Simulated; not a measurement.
# F on Ir(111): change of the work function

Wanted: Δφ(θ) for F/Ir(111), starting from the fcc site.

Method: plane-wave DFT, PBEsol, built-in PAW, in the first sound run; inputs show where later runs differ.

## Step 1: Set-up

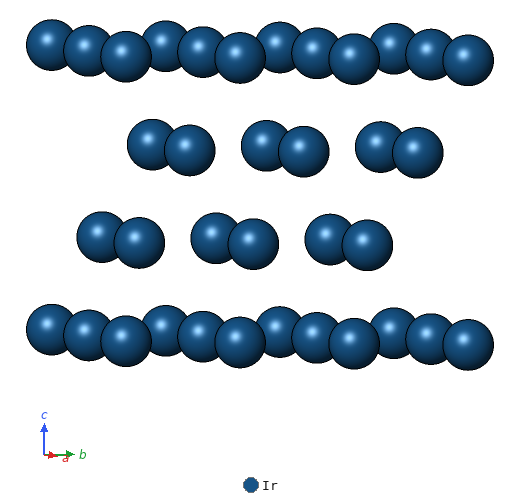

The cell as given, from the side, with the c axis up (iridium blue). 2×3×1 cells are drawn. Some periodic images of atoms are drawn too.

The cell holds 4 atoms: 4 Ir. Its edges and angles: a = 2.715 Å, b = 2.715 Å, c = 24.651 Å, α = 90.0°, β = 90.0°, γ = 60.0°. Vacuum lies along c.

## Step 2: The clean slab

The bare slab comes first, as the zero from which every change is counted. The two lowest layers are held at bulk places and the upper ones relax. The dipole correction removes the false field that a one-sided slab makes across the periodic vacuum, so each face gets a flat vacuum level of its own.

The input, input.yaml:

```yaml
crystal:
  lattice:
    - [2.7152900398, 0.0, 0.0]
    - [1.3576450199, 2.3515101531, 0.0]
    - [0.0, 0.0, 24.6510751011]
  atoms:
    - { symbol: Ir, position: [0.0, 0.0, 0.3650956383] }
    - { symbol: Ir, position: [0.3333333333, 0.3333333333, 0.4550318794] }
    - { symbol: Ir, position: [0.6666666667, 0.6666666667, 0.5449681206] }
    - { symbol: Ir, position: [0.0, 0.0, 0.6349043617] }
kpoints:
  mp_grid: { grid: [13, 13, 1] }
hamiltonian:
  xc: pbesol
scf:
  occupations: { method: fermi_dirac, width: 0.1 }
  convergence: { dr2_threshold: 1.0e-08 }
efield:
  axis: 3
  dipole_correction: true
  ramp_position: 0.97
  ramp_width: 0.06
relax:
  f_tol: 0.02
  max_steps: 60
  constraints: [{ sites: [0, 1] }]
output:
  write_potential: true
  write_density: true
  volumetric_format: npy
```

The run is started by

```sh
> dft run input.yaml --threads 4 --pin off --max-ram 12288MiB --backend cpu --events-out ev --progress --plain --runs-dir out
```

Numbers of over 12 decimals in the logs are rounded to 6 here.

The log of the run:

```text
Engine: dft, aarch64-unknown-linux-gnu
Pseudopotentials: kind: paw
Pseudopotential: Ir, paw, valence charge 17, recommended cutoff 420 eV (normal), Ir.paw
Functional definition: PBEsol
  exchange = pbesol_x
  correlation = pbesol_c
Crystal: 4 atoms, lattice volume = 157.398 Å³
Basis set: ecut = 420 eV, 3101 PW (Γ), exchange–correlation on 40×40×360 points (8 copies of the dense FFT grid, shifted against one another)
Bands: 41, of which v1, the nominal top of the filled ones, is band 34 counted from 1 (33 counted from 0)
Symmetry: 6 space group operations
k-points: 21 of 169 (time reversal used)
Non-local potential: Ir, projectors of the file, l = 0: 3, l = 1: 2, l = 2: 2, l = 3: 1
PAW form: soft (Blöchl's): semilocal exchange-correlation on the pseudo side does not see the compensation charge
PAW frozen core: Ir, regenerated for the run's functional, and the local potential with it (the file was generated under x = pbe(κ = 0.804, μ = 0.219515), c = pbe(β = 0.066725))
PAW one-centre angular grid: Ir, 590 points (default); XC on 64 Gauss nodes
Initial density: superposition of atomic densities (neutral atoms: chi_scale 0, normalization atom), corrected by the library's trained network
Initial wavefunctions: pseudopotential atomic-orbital guess
Functional: x = pbesol(κ = 0.804, μ = 0.123457), c = pbesol(β = 0.046)
SCF iter   1: F=—  HF=-47194.067055 eV  |F-HF|=—  |Δ(HF+E_count)|=         —  Δρ=8.04e-3  dr2=5.03e-1  ethr=1.77e-3  p=0.000 e·Å  D=9.34e-15 V/Å  ΔV_dip=-0.00 eV  dr2_dipole=5.02e-7  V_vac-E_F(+/−)=5.31/5.31 eV  ⟨swp⟩=8.1  Hψ=4042  notcnv=0  defer=2
efield: sawtooth ramp at fractional position 0.9700 (set: `efield.ramp_position`, or a place that a band, a saddle search or an elastic batch's reference lends), width 0.0600; the density the first Hamiltonian is built on has a dipole p = 0.000 e·Å; the dipole correction subtracts the counter field D = 9.34e-15 V/Å, which shifts the + side's vacuum level by -0.00 eV against the − side's; the planar-averaged density in the ramp window peaks in size at 1.1e-5 e/Å³
preconditioner: auto → LDOS  [metal: Δε(μ)=0.055 eV  Ē_g=6.309 eV  σ=0.100 eV  W_gap=0.14  n_scr=18 (ndim 8)  ℏωp=17.8 eV  f_vac=0.579  D(μ)=4.55/eV (n_scr^D=16)  β→1.0]
SCF iter   2: F=—  HF=-47194.052839 eV  |F-HF|=—  |Δ(HF+E_count)|=   1.42e-2  Δρ=3.58e-3  dr2=2.08e-2  ethr=7.39e-4  p=0.000 e·Å  D=1.47e-5 V/Å  ΔV_dip=-0.00 eV  dr2_dipole=9.43e-7  V_vac-E_F(+/−)=5.57/5.57 eV  ⟨swp⟩=2.3  Hψ=1266  notcnv=0  defer=4
SCF iter   3: F=—  HF=-47194.048635 eV  |F-HF|=—  |Δ(HF+E_count)|=   4.20e-3  Δρ=1.77e-3  dr2=6.91e-3  ethr=3.05e-5  p=0.000 e·Å  D=4.10e-6 V/Å  ΔV_dip=-0.00 eV  dr2_dipole=9.41e-9  V_vac-E_F(+/−)=5.64/5.64 eV  ⟨swp⟩=3.7  Hψ=2116  notcnv=0  defer=4
SCF iter   4: F=—  HF=-47194.047051 eV  |F-HF|=—  |Δ(HF+E_count)|=   1.58e-3  Δρ=5.52e-4  dr2=5.65e-4  ethr=1.02e-5  p=0.000 e·Å  D=4.10e-6 V/Å  ΔV_dip=-0.00 eV  dr2_dipole=3.10e-9  V_vac-E_F(+/−)=5.62/5.62 eV  ⟨swp⟩=2.0  Hψ=1229  notcnv=0  defer=4
SCF iter   5: F=—  HF=-47194.046924 eV  |F-HF|=—  |Δ(HF+E_count)|=   1.27e-4  Δρ=9.64e-5  dr2=2.85e-5  ethr=8.31e-7  p=0.000 e·Å  D=3.21e-6 V/Å  ΔV_dip=-0.00 eV  dr2_dipole=4.06e-10  V_vac-E_F(+/−)=5.63/5.63 eV  ⟨swp⟩=2.8  Hψ=1799  notcnv=0  defer=4
SCF iter   6: F=—  HF=-47194.046916 eV  |F-HF|=—  |Δ(HF+E_count)|=   8.22e-6  Δρ=3.02e-5  dr2=2.61e-6  ethr=4.19e-8  p=0.000 e·Å  D=1.88e-6 V/Å  ΔV_dip=-0.00 eV  dr2_dipole=4.50e-11  V_vac-E_F(+/−)=5.63/5.63 eV  ⟨swp⟩=2.6  Hψ=1589  notcnv=0  defer=4
SCF iter   7: F=—  HF=-47194.046910 eV  |F-HF|=—  |Δ(HF+E_count)|=   5.89e-6  Δρ=1.30e-5  dr2=3.15e-7  ethr=3.84e-9  p=0.000 e·Å  D=6.30e-7 V/Å  ΔV_dip=-0.00 eV  dr2_dipole=7.59e-13  V_vac-E_F(+/−)=5.63/5.63 eV  ⟨swp⟩=2.6  Hψ=1417  notcnv=0  defer=4
SCF iter   8: F=—  HF=-47194.046910 eV  |F-HF|=—  |Δ(HF+E_count)|=   6.05e-9  Δρ=2.20e-6  dr2=1.12e-8  ethr=4.64e-10  p=0.000 e·Å  D=1.07e-7 V/Å  ΔV_dip=-0.00 eV  dr2_dipole=7.02e-13  V_vac-E_F(+/−)=5.63/5.63 eV  ⟨swp⟩=2.7  Hψ=1515  notcnv=0  defer=4
SCF iter   9: F=-47194.046910 eV  HF=-47194.046910 eV  |F-HF|=2.44e-9  |Δ(HF+E_count)|=   5.06e-8  Δρ=4.59e-7  dr2=2.59e-10  ethr=1.47e-11  p=0.000 e·Å  D=6.69e-8 V/Å  ΔV_dip=-0.00 eV  dr2_dipole=3.90e-14  V_vac-E_F(+/−)=5.63/5.63 eV  ⟨swp⟩=10.7  Hψ=6434  notcnv=0
SCF 1 converged in 9 iterations: F = -47194.046910 eV  dr2 = 2.59e-10
  greatest PAW one-centre occupation: 1.000 electrons in one spin orbital (limit 2), on the Ir atom at site 1 (counted from 0), in its partial waves of l = 0
relax step   1: F+E_penalty+E_count = -47194.04691042 eV  Δ(F+E_penalty+E_count) = +0.000e0 eV  max|allowed force component| = 5.906e-1 eV/Å  Δτ_max = 0.0000 Å  (9 SCF iters, accepted)
Initial density: handed on by an earlier stage of this run
Initial wavefunctions: those handed on with the density
iter 1 solved again at ethr=2.64e-3 eV; its pass at ethr=3.10e-3 eV (dr2=1.79e0 eV) is discarded
SCF iter   1: F=—  HF=-47194.067815 eV  |F-HF|=—  |Δ(HF+E_count)|=         —  Δρ=1.15e-2  dr2=1.71e0  ethr=2.64e-3  p=0.000 e·Å  D=1.99e-7 V/Å  ΔV_dip=-0.00 eV  dr2_dipole=6.71e-1  V_vac-E_F(+/−)=5.60/5.60 eV  ⟨swp⟩=1.0  Hψ=3529  notcnv=0  defer=1
efield: sawtooth ramp at fractional position 0.9700 (set: `efield.ramp_position`, or a place that a band, a saddle search or an elastic batch's reference lends), width 0.0600; the density the first Hamiltonian is built on has a dipole p = 0.000 e·Å; the dipole correction subtracts the counter field D = 1.99e-7 V/Å, which shifts the + side's vacuum level by -0.00 eV against the − side's; the planar-averaged density in the ramp window peaks in size at 4.0e-6 e/Å³
preconditioner: auto → LDOS  [metal: Δε(μ)=0.013 eV  Ē_g=6.507 eV  σ=0.100 eV  W_gap=0.03  n_scr=18 (ndim 8)  ℏωp=17.8 eV  f_vac=0.587  D(μ)=4.78/eV (n_scr^D=18)  β→1.0]
SCF iter   2: F=—  HF=-47194.046360 eV  |F-HF|=—  |Δ(HF+E_count)|=   2.15e-2  Δρ=3.36e-3  dr2=3.16e-2  ethr=2.52e-3  p=0.007 e·Å  D=7.64e-3 V/Å  ΔV_dip=-0.19 eV  dr2_dipole=2.17e-3  V_vac-E_F(+/−)=5.47/5.66 eV  ⟨swp⟩=2.0  Hψ=933  notcnv=0  defer=1
SCF iter   3: F=—  HF=-47194.039172 eV  |F-HF|=—  |Δ(HF+E_count)|=   7.19e-3  Δρ=2.12e-3  dr2=2.57e-2  ethr=4.65e-5  p=0.001 e·Å  D=1.62e-3 V/Å  ΔV_dip=-0.04 eV  dr2_dipole=6.60e-5  V_vac-E_F(+/−)=5.59/5.63 eV  ⟨swp⟩=2.6  Hψ=1803  notcnv=0  defer=3
SCF iter   4: F=—  HF=-47194.034535 eV  |F-HF|=—  |Δ(HF+E_count)|=   4.64e-3  Δρ=5.44e-4  dr2=1.12e-3  ethr=3.78e-5  p=0.003 e·Å  D=3.82e-3 V/Å  ΔV_dip=-0.09 eV  dr2_dipole=5.67e-5  V_vac-E_F(+/−)=5.54/5.64 eV  ⟨swp⟩=2.0  Hψ=1298  notcnv=0  defer=3
[...]
SCF iter   3: F=—  HF=-47194.075153 eV  |F-HF|=—  |Δ(HF+E_count)|=   4.68e-4  Δρ=1.38e-3  dr2=1.10e-2  ethr=3.72e-6  p=0.002 e·Å  D=2.05e-3 V/Å  ΔV_dip=-0.05 eV  dr2_dipole=8.58e-6  V_vac-E_F(+/−)=5.58/5.63 eV  ⟨swp⟩=3.0  Hψ=1986  notcnv=0  defer=4
SCF iter   4: F=—  HF=-47194.072925 eV  |F-HF|=—  |Δ(HF+E_count)|=   2.23e-3  Δρ=2.46e-4  dr2=2.64e-4  ethr=3.56e-6  p=0.001 e·Å  D=7.61e-4 V/Å  ΔV_dip=-0.02 eV  dr2_dipole=5.91e-7  V_vac-E_F(+/−)=5.61/5.63 eV  ⟨swp⟩=2.2  Hψ=1531  notcnv=0  defer=4
SCF iter   5: F=—  HF=-47194.072915 eV  |F-HF|=—  |Δ(HF+E_count)|=   9.84e-6  Δρ=9.77e-5  dr2=4.17e-5  ethr=8.53e-8  p=0.001 e·Å  D=1.05e-3 V/Å  ΔV_dip=-0.03 eV  dr2_dipole=1.23e-6  V_vac-E_F(+/−)=5.60/5.63 eV  ⟨swp⟩=3.0  Hψ=1946  notcnv=0  defer=4
SCF iter   6: F=—  HF=-47194.072896 eV  |F-HF|=—  |Δ(HF+E_count)|=   1.88e-5  Δρ=3.25e-5  dr2=3.01e-6  ethr=1.35e-8  p=0.001 e·Å  D=1.17e-3 V/Å  ΔV_dip=-0.03 eV  dr2_dipole=1.47e-8  V_vac-E_F(+/−)=5.60/5.63 eV  ⟨swp⟩=2.9  Hψ=1697  notcnv=0  defer=4
SCF iter   7: F=—  HF=-47194.072896 eV  |F-HF|=—  |Δ(HF+E_count)|=   5.12e-7  Δρ=1.04e-5  dr2=2.95e-7  ethr=9.74e-10  p=0.001 e·Å  D=1.23e-3 V/Å  ΔV_dip=-0.03 eV  dr2_dipole=7.25e-10  V_vac-E_F(+/−)=5.60/5.63 eV  ⟨swp⟩=2.9  Hψ=1830  notcnv=0  defer=4
SCF iter   8: F=—  HF=-47194.072897 eV  |F-HF|=—  |Δ(HF+E_count)|=   1.31e-7  Δρ=3.52e-6  dr2=6.39e-8  ethr=9.53e-11  p=0.001 e·Å  D=1.26e-3 V/Å  ΔV_dip=-0.03 eV  dr2_dipole=9.43e-10  V_vac-E_F(+/−)=5.60/5.63 eV  ⟨swp⟩=2.9  Hψ=1746  notcnv=0  defer=4
SCF iter   9: F=-47194.072897 eV  HF=-47194.072897 eV  |F-HF|=7.23e-9  |Δ(HF+E_count)|=   3.28e-8  Δρ=1.02e-6  dr2=2.87e-9  ethr=3.23e-12  p=0.001 e·Å  D=1.28e-3 V/Å  ΔV_dip=-0.03 eV  dr2_dipole=8.85e-11  V_vac-E_F(+/−)=5.60/5.63 eV  ⟨swp⟩=8.8  Hψ=6840  notcnv=0
SCF 3 converged in 9 iterations: F = -47194.072897 eV  dr2 = 2.87e-9
relax step   3: F+E_penalty+E_count = -47194.07289665 eV  Δ(F+E_penalty+E_count) = -2.599e-2 eV  max|allowed force component| = 5.787e-2 eV/Å  Δτ_max = 0.0942 Å  (9 SCF iters, accepted)
SCF iter   1: F=—  HF=-47194.073029 eV  |F-HF|=—  |Δ(HF+E_count)|=         —  Δρ=2.33e-4  dr2=8.69e-4  ethr=6.22e-6  p=0.001 e·Å  D=1.28e-3 V/Å  ΔV_dip=-0.03 eV  dr2_dipole=3.29e-4  V_vac-E_F(+/−)=5.60/5.63 eV  ⟨swp⟩=2.0  Hψ=1366  notcnv=0  defer=4
efield: sawtooth ramp at fractional position 0.9700 (set: `efield.ramp_position`, or a place that a band, a saddle search or an elastic batch's reference lends), width 0.0600; the density the first Hamiltonian is built on has a dipole p = 0.001 e·Å; the dipole correction subtracts the counter field D = 1.28e-3 V/Å, which shifts the + side's vacuum level by -0.03 eV against the − side's; the planar-averaged density in the ramp window peaks in size at 2.8e-6 e/Å³
preconditioner: auto → LDOS  [metal: Δε(μ)=0.042 eV  Ē_g=6.397 eV  σ=0.100 eV  W_gap=0.10  n_scr=18 (ndim 8)  ℏωp=17.8 eV  f_vac=0.584  D(μ)=4.73/eV (n_scr^D=18)  β→1.0]
SCF iter   2: F=—  HF=-47194.073031 eV  |F-HF|=—  |Δ(HF+E_count)|=   2.13e-6  Δρ=1.05e-4  dr2=4.89e-5  ethr=1.28e-6  p=0.001 e·Å  D=1.08e-3 V/Å  ΔV_dip=-0.03 eV  dr2_dipole=4.23e-6  V_vac-E_F(+/−)=5.60/5.63 eV  ⟨swp⟩=2.0  Hψ=1220  notcnv=0  defer=4
SCF iter   3: F=—  HF=-47194.073023 eV  |F-HF|=—  |Δ(HF+E_count)|=   7.39e-6  Δρ=7.13e-5  dr2=2.70e-5  ethr=7.18e-8  p=0.001 e·Å  D=1.23e-3 V/Å  ΔV_dip=-0.03 eV  dr2_dipole=5.70e-8  V_vac-E_F(+/−)=5.60/5.63 eV  ⟨swp⟩=2.8  Hψ=1745  notcnv=0  defer=4
SCF iter   4: F=—  HF=-47194.073015 eV  |F-HF|=—  |Δ(HF+E_count)|=   8.20e-6  Δρ=9.35e-6  dr2=5.64e-7  ethr=3.97e-8  p=0.001 e·Å  D=1.19e-3 V/Å  ΔV_dip=-0.03 eV  dr2_dipole=3.29e-10  V_vac-E_F(+/−)=5.60/5.63 eV  ⟨swp⟩=2.1  Hψ=1290  notcnv=0  defer=4
SCF iter   5: F=—  HF=-47194.073003 eV  |F-HF|=—  |Δ(HF+E_count)|=   1.18e-5  Δρ=4.46e-6  dr2=8.71e-8  ethr=8.29e-10  p=0.001 e·Å  D=1.20e-3 V/Å  ΔV_dip=-0.03 eV  dr2_dipole=4.40e-10  V_vac-E_F(+/−)=5.60/5.63 eV  ⟨swp⟩=2.3  Hψ=1414  notcnv=0  defer=4
SCF iter   6: F=-47194.073003 eV  HF=-47194.073003 eV  |F-HF|=8.50e-9  |Δ(HF+E_count)|=   4.66e-8  Δρ=1.11e-6  dr2=2.88e-9  ethr=1.47e-11  p=0.001 e·Å  D=1.20e-3 V/Å  ΔV_dip=-0.03 eV  dr2_dipole=3.32e-12  V_vac-E_F(+/−)=5.60/5.63 eV  ⟨swp⟩=9.4  Hψ=7029  notcnv=0
SCF 4 converged in 6 iterations: F = -47194.073003 eV  dr2 = 2.88e-9
relax step   4: F+E_penalty+E_count = -47194.07300344 eV  Δ(F+E_penalty+E_count) = -1.068e-4 eV  max|allowed force component| = 1.298e-2 eV/Å  Δτ_max = 0.0029 Å  (6 SCF iters, accepted)
NSCF: frozen V_eff on 21 k-points
the band table was solved once a step of the walk had ended and its energy, with any forces and stress, was formed, with the checks that follow a solve (4181 applications of the Hamiltonian). They found nothing against the state; the energy, forces and stress were not computed again (output.eigenvalues in the input reference)
WARN: The output density's exchange-correlation potential varies sharply where the density is thin. Do not read a vacuum level from v_tot or v_xc, or from such a field of the output density. On a cell that repeats whose density bears no net charge and no dipole along the vacuum's axis use v_es (v_loc + v_h of the components); under efield.dipole_correction with no amplitude use v_es + v_field, which holds any externa [...]
SCF converged after 6 iterations
Free energy (F): -47194.073003 eV
Harris-Foulkes:  -47194.073003 eV  (|F-HF|=8.50e-9)
Internal energy: -47193.919636 eV  (E = F + TS)
E sigma→0 (E₀):  -47193.996320 eV
Entropy (-TS):   -0.153367 eV (-38.342 meV/atom)
Fermi energy:    5.600726 eV
Dipole field:    D = 0.001201 V/Å  (p = 0.001044 e·Å, saw-weighted, corrected)
Work function:   Φ+ = 5.5994 eV   Φ− = 5.6290 eV
Levels:          The Fermi level and band energies are counted from a zero that moves with the ramp; work functions are not
--- Per-component energies (eV) ---
  E_band       = -1684.344646
  E_kinetic    = 2486.478940
  E_local      = -118826.254144  (includes V_loc(G=0)·N_el)
  E_nonlocal   = 304.604356
  E_hartree    = 58241.174777
  E_xc         = -1062.033026
  E_vxc        = -1193.482916  (∫ρ·V_xc dr)
  E_paw        = -36354.832308  (= ΣΔE_a)
  E_vpaw       = -938.043720  (= ΣTr[D̂ρ^β])
  E_aug_tail   = 0.000213  (compensation charges beyond the density's cutoff)
  E_efield     = 0.000001  (sawtooth field / dipole correction)
  E_vefield    = 0.002716  (∫n·V_field dr)
  E_ewald      = 48015.880416
  E_core_change = 1.061139  (= ΣΔE_core)
  E_smearing   = -0.153367  (= −TS)
  E_closure    = 0.000000  (closes the sum)
  Σ components = -47194.073003   (vs F -47194.073003, Δ=0.00e0)
--- Forces (eV/Å), atoms counted from 1 ---
  atom   1  Ir     0.00000000    -0.00000000     0.51173019
  atom   2  Ir    -0.00000000    -0.00000000    -0.50383035
  atom   3  Ir     0.00000000     0.00000000    -0.01298399
  atom   4  Ir    -0.00000000     0.00000000     0.00509283
  max |Σ_I F_I| component: 8.67e-6 eV/Å
--- Band table (eV; the first three rows and the last of 21) ---
  k-point 0: bands = [... 30 lower, 2.6954, 4.3725, 4.3725, 4.7380, 4.7380, 4.8798, 5.7197, 5.7197, ... 3 higher]
  k-point 1: bands = [... 30 lower, 2.8674, 4.1569, 4.2173, 4.3161, 4.7942, 4.8012, 5.1394, 5.7184, ... 3 higher]
  k-point 2: bands = [... 30 lower, 3.3509, 3.6025, 3.7823, 4.1134, 4.3466, 4.8376, 5.5913, 5.7152, ... 3 higher]
  k-point 20: bands = [... 30 lower, 4.2927, 4.3452, 5.3427, 5.9243, 6.0565, 6.2932, 10.4390, 11.5945, ... 3 higher]
--- Relaxed structure (4 steps of the walk, 3 accepted, 0 SCFs on fresh bases) ---
  F+E_penalty+E_count = -47194.07300344 eV   max|allowed force component| = 1.298e-2 eV/Å
  atoms:
    - { symbol: Ir, position: [0.0, 0.0, 0.365096] }
    - { symbol: Ir, position: [0.333333, 0.333333, 0.4550318794] }
    - { symbol: Ir, position: [0.666667, 0.666667, 0.543276] }
    - { symbol: Ir, position: [-4.30933068082433e-18, 0, 0.631202] }
```

It took 17 s on 4 threads of Arm Neoverse V1, shared host; peak memory 0.49 GiB.

Relaxation path:

```csv
step,energy less that of the first step (eV),largest force component (eV/Å)
1,0.0000,0.5906
2,0.0126,0.9144
3,-0.0260,0.0579
4,-0.0261,0.0130
```

Relaxation step 2 was tried and not accepted.

The run keeps the 6 symmetry operations that it works with, so distortions that break them were not tested.

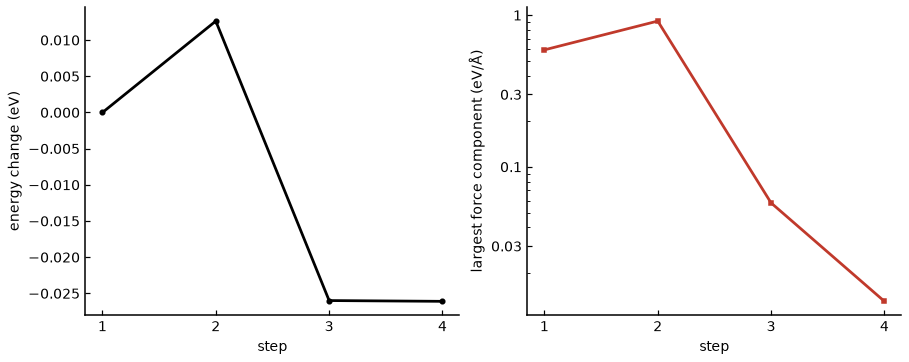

Energy and largest force along the relaxation.

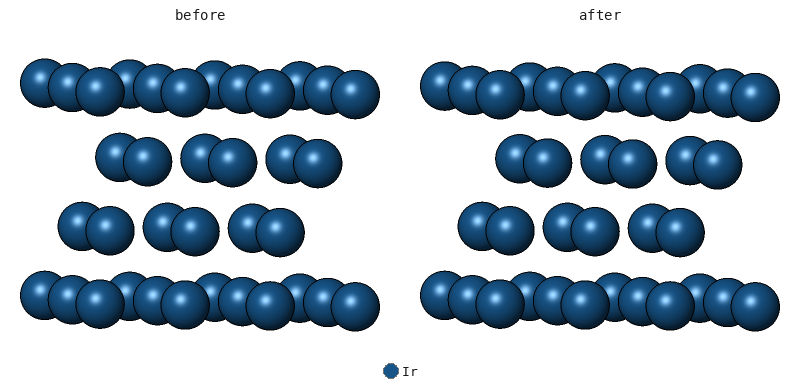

The structure before and after the relaxation, drawn at the same scale.

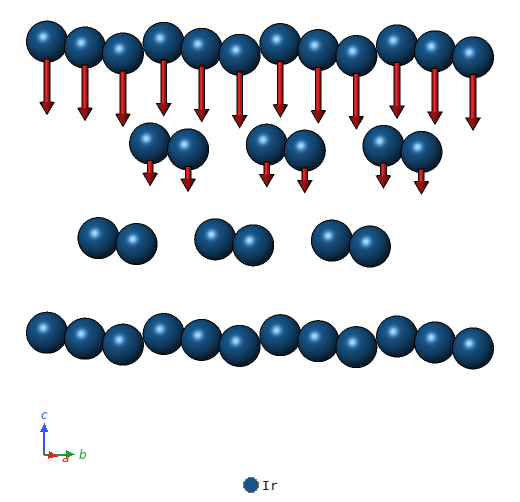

Displacements in the relaxation, exaggerated; the longest in the cell stands for 0.09 Å. 2×3×1 cells are drawn. Some periodic images of atoms are drawn too.

The atoms that moved most (Å):

```csv
atom,dx,dy,dz,length
Ir4,0.000,0.000,-0.091,0.091
Ir3,0.000,0.000,-0.042,0.042
```

Final coordinates:

```xyz
4
Lattice="2.7153 0.0000 0.0000 1.3576 2.3515 0.0000 0.0000 0.0000 24.6511" Properties=species:S:1:pos:R:3
Ir    0.0000    0.0000    9.0000
Ir    1.3576    0.7838   11.2170
Ir    2.7153    1.5677   13.3923
Ir    0.0000    0.0000   15.5598
```

This step gave:

```yaml
energy_at_zero_smearing: -47193.9963 eV
work_function_upper_face: 5.599 eV
work_function_lower_face: 5.629 eV
dipole_along_the_normal: 0.001044 e·Å
step_between_the_vacuum_levels: -0.02960 eV
```

Running mean over 2.217 Å of the planar mean; the ramp of the sawtooth is left out. Electron's electrostatic potential energy less the Fermi level against z:

```csv
z (Å),electron's electrostatic potential energy less the Fermi level (eV)
4,5.63
5,5.62
6,5.56
7,4.43
8,-5.36
9,-12.6
10,-13.2
11,-13.5
12,-14.0
13,-13.8
14,-13.9
15,-13.5
16,-11.2
17,0.245
18,5.24
19,5.58
20,5.60
21,5.60
```

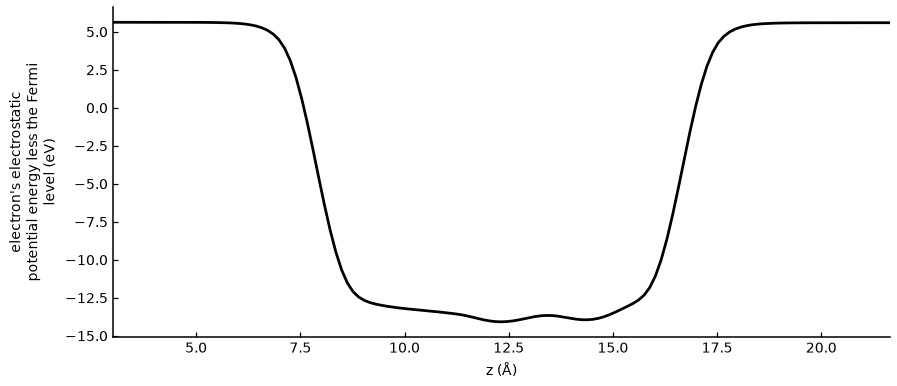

Electron's electrostatic potential energy less the Fermi level against z.

The relaxation took 4 steps and lowered the energy by 0.026 eV; the largest force on the free atoms ends at 0.013 eV/Å.

The work function of the upper face is 5.60 eV.

[end of part 1 of 6]

[Logs are printed without paths, hosts, clocks, repeated set-up lines and the standing remarks that a program may print on its own settings, such as how far it seeks lower states.]

[Hosts, paths, dates, database ids (printed as entryN), source tags and the programs' standing remarks are cut or masked in the printed files.]

[Maps of the electrostatic potential energy from the program leave out the sawtooth potential of an applied field or a dipole correction, so their vacuum need not be flat; planar profiles and work functions include it.]
